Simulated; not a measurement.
System: Rh(111).

The structure is that after relaxation.

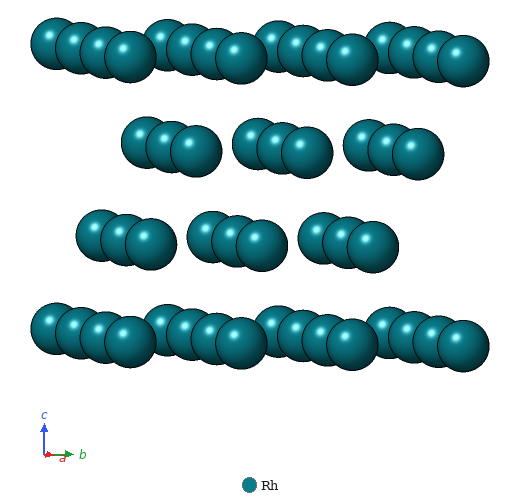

The structure (rhodium blue). 3×3×1 cells are drawn. Some periodic images of atoms are drawn too.

The cell holds 4 atoms: 4 Rh. Its edges and angles: a = 2.687 Å, b = 2.687 Å, c = 24.582 Å, α = 90.0°, β = 90.0°, γ = 60.0°. Vacuum lies along c.

```
Rh
1.0
     2.68701    0.00000    0.00000
     1.34350    2.32702    0.00000
     0.00000    0.00000   24.58179
Rh
4
Direct
  0.00000 0.00000 0.36612
  0.33333 0.33333 0.45537
  0.66667 0.66667 0.54447
  0.00000 0.00000 0.63355
```

Level of theory: plane-wave DFT, PBE, built-in PAW. Settings: cutoff 420 eV, 12×12×1 k-mesh, smearing width 0.1 eV, metal Rh, face 111, adsorbate K, site fcc, 4 layers, coverage 0. Values taken over the cell's volume include its vacuum.

Running mean over 2.194 Å of the planar mean; the ramp of the sawtooth is left out.

**Question.** What does the calculation give for the electron's electrostatic potential energy less the Fermi level against z?

In the vacuum the potential turns flat, and its height over the Fermi level, 5.17 eV, is the work function of the face beside that plateau.

The electron's electrostatic potential energy less the Fermi level by z:

```tsv
z (Å)	electron's electrostatic potential energy less the Fermi level (eV)
4	5.17
5	5.16
6	5.10
7	4.16
8	-5.57
9	-12.7
10	-13.1
11	-13.2
12	-13.3
13	-13.3
14	-13.2
15	-13.0
16	-11.5
17	0.143
18	4.85
19	5.14
20	5.17
21	5.17
```

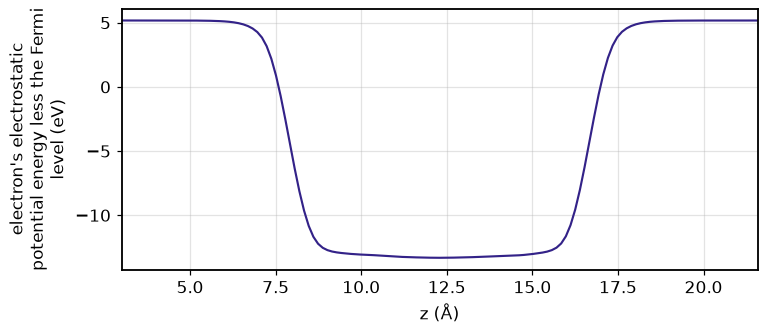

Electron's electrostatic potential energy less the Fermi level, plotted against z.

Measured cost of this study's runs, whether or not they are used above (PBE, cutoff 420 eV), all on 4 threads of Intel Xeon 6975P-C (Granite Rapids), shared host:

| run | formula | atoms | k-mesh | wall time |
| --- | --- | --- | --- | --- |
| relaxation of atoms | Rh | 4 | 12×12×1 | 4.3 s |
| relaxation of atoms and DOS | KRh16 | 17 | 6×6×1 | 64 s |

[Logs are printed without paths, hosts, clocks, repeated set-up lines and the standing remarks that a program may print on its own settings, such as how far it seeks lower states.]

[Hosts, paths, dates, database ids (printed as entryN), source tags and the programs' standing remarks are cut or masked in the printed files.]

[Maps of the electrostatic potential energy from the program leave out the sawtooth potential of an applied field or a dipole correction, so their vacuum need not be flat; planar profiles and work functions include it.]
